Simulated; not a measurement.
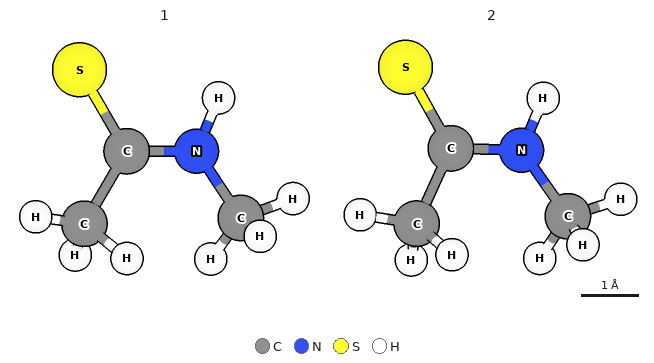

Two geometries of C3H7NS (coarse preliminary run), drawn at one scale. One is the start of a relaxation, the other its converged end. A ball-and-stick model, seen at a tilt.

Theory: RKS PBE-D4/def2-SVP. Set-up: force threshold 0.03 eV/Å; at most 200 steps.

### Which geometry has the lower energy?

Structure 2 is the relaxed one. The start comes from a force field. An H atom moves most after the best rigid fit: 0.19 Å. Largest moves by element: H 0.19 Å, C 0.09 Å, S 0.06 Å, N 0.04 Å. Some distances before and after: C–H 1.018 → 1.102 Å, C–H 1.029 → 1.111 Å, C–H 1.141 → 1.111 Å, H–N 1.049 → 1.024 Å. Among the angles between lasting bonds that change: C–C–H 104.2° → 111.4°, N–C–C 122.7° → 116.0°, H–C–H 113.8° → 107.7°. After 6 geometry steps the energy has fallen by 50.7 kJ/mol. Largest force component: 5.5 eV/Å at the start, 0.0065 eV/Å at the end. Cost: 9.5 s on 4 threads of Arm Neoverse V1 (shared host).
